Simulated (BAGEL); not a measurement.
# CH3FGaN (SMILES C#[N+][GaH2-][F]) at HF/6-31G(d) (density fitting with qzvpp-jkfit, spherical functions)

Aim: the vertical ionisation energy of CH3FGaN at HF/6-31G* (density fitting with qzvpp-jkfit, spherical functions), from 2 runs. 

The results are computed with BAGEL 1.2.2.

4 further runs of the same task are left out: 2 that didn't finish, 2 set aside as unsound or not needed.

## (1) Starting point

CH3FGaN: 7 atoms, total charge 0, spin state singlet. As SMILES, `C#[N+][GaH2-][F]`. Geometry: a GFN2-xTB relaxation, a rough one for these elements and not checked as a minimum.

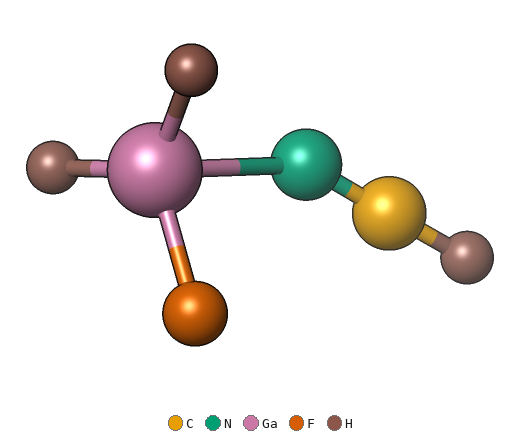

The structure, seen from a chosen angle (carbon amber, nitrogen teal, gallium pink, fluorine orange, hydrogen brown).

## (2) A single-point energy at HF/6-31G(d) (density fitting with qzvpp-jkfit, spherical functions)

input.json reads:

```json
{ "bagel": [

{
  "title": "molecule",
  "basis": "6-31gs.json",
  "df_basis": "qzvpp-jkfit",
  "angstrom": "true",
  "geometry": [
    { "atom": "C", "xyz": [   -0.652650,   -1.738200,    0.261800 ] },
    { "atom": "N", "xyz": [   -0.070740,   -0.797600,    0.536890 ] },
    { "atom": "Ga", "xyz": [    0.503280,    1.182780,   -0.062350 ] },
    { "atom": "F", "xyz": [   -0.329640,    0.980170,   -1.584660 ] },
    { "atom": "H", "xyz": [   -1.191570,   -2.619730,    0.019310 ] },
    { "atom": "H", "xyz": [   -0.280060,    1.990710,    0.977290 ] },
    { "atom": "H", "xyz": [    2.021380,    1.001850,   -0.148280 ] }
  ]
},
{ "title": "hf" },
{ "title": "print", "file": "orbitals.molden", "orbitals": "true" }

]}
```

The basis set 6-31G* is read from a file made from the Basis Set Exchange's data (not shown).

The run is started by

```console
$ BAGEL_NUM_THREADS=1 BAGEL input.json > input.out
```

Log:

```text
* using 1 threads per process

  ===============================================================
  ===============================================================

  *** Geometry ***

  { "atom" : "C", "xyz" : [     -1.233330,     -3.284722,      0.494730 ] },
  { "atom" : "N", "xyz" : [     -0.133679,     -1.507246,      1.014575 ] },
  { "atom" : "Ga", "xyz" : [      0.951061,      2.235130,     -0.117824 ] },
  { "atom" : "F", "xyz" : [     -0.622929,      1.852253,     -2.994573 ] },
  { "atom" : "H", "xyz" : [     -2.251741,     -4.950572,      0.036491 ] },
  { "atom" : "H", "xyz" : [     -0.529237,      3.761897,      1.846810 ] },
  { "atom" : "H", "xyz" : [      3.819855,      1.893222,     -0.280209 ] },

  Number of auxiliary basis functions:      549

  Since a DF basis is specified, we compute 2- and 3-index integrals:
    o Being stored without compression. Storage requirement is 0.028 GB

  Number of basis functions:       80
  Number of electrons      :       56

    * METHOD: MOLECULE                             0.29

  *** RHF ***

  === Nuclear Repulsion ===
   248.6540582716

      * DIIS with orbital gradients will be used.

  === RHF iteration (6-31gs.json) ===
      0      -2116.21734626          0.02313725           0.09
      1      -2116.34704063          0.01762953           0.09
      2      -2116.47026801          0.00195249           0.09
      3      -2116.47202789          0.00109983           0.09
      4      -2116.47254696          0.00014449           0.09
      5      -2116.47256321          0.00005885           0.09
      6      -2116.47256570          0.00002569           0.09
      7      -2116.47256627          0.00001005           0.09
      8      -2116.47256637          0.00000484           0.09
      9      -2116.47256640          0.00000311           0.09
     10      -2116.47256641          0.00000194           0.09
     11      -2116.47256642          0.00000048           0.09
     12      -2116.47256642          0.00000024           0.09
     13      -2116.47256642          0.00000009           0.09
     14      -2116.47256642          0.00000003           0.09
     15      -2116.47256642          0.00000002           0.09
     16      -2116.47256642          0.00000001           0.09
     17      -2116.47256642          0.00000001           0.09
    * SCF iteration converged.

    * Permanent dipole moment:
           (    0.613149,     2.130106,    -0.740787) a.u.

    * METHOD: HF                                   1.90

    * METHOD: PRINT                                0.01

  ===============================================================
```

Wall time 2.4 s (1 thread of Arm Neoverse V2, shared host); peak memory 0.13 GiB.

## (3) The doublet cation, same level

calc.json reads:

```json
{ "bagel": [

{
  "title": "molecule",
  "basis": "6-31gs.json",
  "df_basis": "qzvpp-jkfit",
  "angstrom": "true",
  "geometry": [
    { "atom": "C", "xyz": [      -0.652650,      -1.738200,       0.261800 ] },
    { "atom": "N", "xyz": [      -0.070740,      -0.797600,       0.536890 ] },
    { "atom": "Ga", "xyz": [       0.503280,       1.182780,      -0.062350 ] },
    { "atom": "F", "xyz": [      -0.329640,       0.980170,      -1.584660 ] },
    { "atom": "H", "xyz": [      -1.191570,      -2.619730,       0.019310 ] },
    { "atom": "H", "xyz": [      -0.280060,       1.990710,       0.977290 ] },
    { "atom": "H", "xyz": [       2.021380,       1.001850,      -0.148280 ] }
  ]
},

{ "title": "uhf", "charge": 1, "nopen": 1 },

{ "title": "print", "file": "orbitals.molden", "orbitals": "true" }

]}
```

The basis set 6-31G* is read from a file made from the Basis Set Exchange's data (not shown).

The run is started by

```console
$ BAGEL_NUM_THREADS=1 BAGEL calc.json > calc.out
```

Log:

```text
* using 1 threads per process

  ===============================================================
  ===============================================================

  *** Geometry ***

  { "atom" : "C", "xyz" : [     -1.233330,     -3.284722,      0.494730 ] },
  { "atom" : "N", "xyz" : [     -0.133679,     -1.507246,      1.014575 ] },
  { "atom" : "Ga", "xyz" : [      0.951061,      2.235130,     -0.117824 ] },
  { "atom" : "F", "xyz" : [     -0.622929,      1.852253,     -2.994573 ] },
  { "atom" : "H", "xyz" : [     -2.251741,     -4.950572,      0.036491 ] },
  { "atom" : "H", "xyz" : [     -0.529237,      3.761897,      1.846810 ] },
  { "atom" : "H", "xyz" : [      3.819855,      1.893222,     -0.280209 ] },

  Number of auxiliary basis functions:      549

  Since a DF basis is specified, we compute 2- and 3-index integrals:
    o Being stored without compression. Storage requirement is 0.028 GB

  Number of basis functions:       80
  Number of electrons      :       56

    * METHOD: MOLECULE                             0.30

  *** Open-shell HF ***

  === Nuclear Repulsion ===
   248.6540582716

      * DIIS with orbital gradients will be used.

  === UHF iteration (6-31gs.json) ===
      0      -2115.81564175          0.04656873           0.18
      1      -2115.95200723          0.03714588           0.18
      2      -2116.01730757          0.02841684           0.18
      3      -2116.10241433          0.00202448           0.18
      4      -2116.10368120          0.00107882           0.18
      5      -2116.10431065          0.00038059           0.18
      6      -2116.10454467          0.00021258           0.18
      7      -2116.10462904          0.00012133           0.18
      8      -2116.10465546          0.00003118           0.18
      9      -2116.10465863          0.00001400           0.18
     10      -2116.10466034          0.00000679           0.18
     11      -2116.10466124          0.00000346           0.18
     12      -2116.10466168          0.00000230           0.18
     13      -2116.10466223          0.00000186           0.18
     14      -2116.10466274          0.00000155           0.18
     15      -2116.10466331          0.00000129           0.18
     16      -2116.10466430          0.00000067           0.18
     17      -2116.10466464          0.00000043           0.18
     18      -2116.10466478          0.00000032           0.18
     19      -2116.10466483          0.00000026           0.18
     20      -2116.10466488          0.00000023           0.18
     21      -2116.10466493          0.00000019           0.18
     22      -2116.10466498          0.00000015           0.18
     23      -2116.10466501          0.00000012           0.18
     24      -2116.10466503          0.00000010           0.18
     25      -2116.10466503          0.00000008           0.18
     26      -2116.10466503          0.00000007           0.18
     27      -2116.10466504          0.00000006           0.18
     28      -2116.10466504          0.00000004           0.18
     29      -2116.10466504          0.00000004           0.18
     30      -2116.10466504          0.00000003           0.18
     31      -2116.10466504          0.00000002           0.18
     32      -2116.10466504          0.00000002           0.18
     33      -2116.10466504          0.00000002           0.18
     34      -2116.10466504          0.00000002           0.18
     35      -2116.10466504          0.00000001           0.18
     36      -2116.10466504          0.00000001           0.18
     37      -2116.10466504          0.00000001           0.18
    * SCF iteration converged.

    * S^2 (UHF) is 0.8244

    * Permanent dipole moment:
           (   -0.124379,     1.100227,    -1.358958) a.u.

    * METHOD: UHF                                  7.18

    * METHOD: PRINT                                0.01

  ===============================================================
```

Wall time 7.8 s (1 thread of Arm Neoverse V2, shared host); peak memory 0.13 GiB.

## (4) Outcome

Level: HF/6-31G* (density fitting with qzvpp-jkfit, spherical functions).

| quantity | value |
| --- | --- |
| singlet CH3FGaN: total energy | -2116.47257 Eh |
| singlet CH3FGaN: dipole moment | 5.94 D |
| singlet CH3FGaN: HOMO energy | -11.00 eV |
| singlet CH3FGaN: LUMO energy | 3.07 eV |
| singlet CH3FGaN: HOMO–LUMO gap | 14.07 eV |
| doublet cation: total energy | -2116.10467 Eh |
| doublet cation: ⟨S²⟩ | 0.824 |
| vertical ionisation energy (to the doublet cation) | 10.011 eV |

The vertical ionisation energy comes to 10.01 eV (966 kJ/mol). −ε(HOMO) before ionisation, 11.00 eV, is 0.99 eV above this ionisation energy.
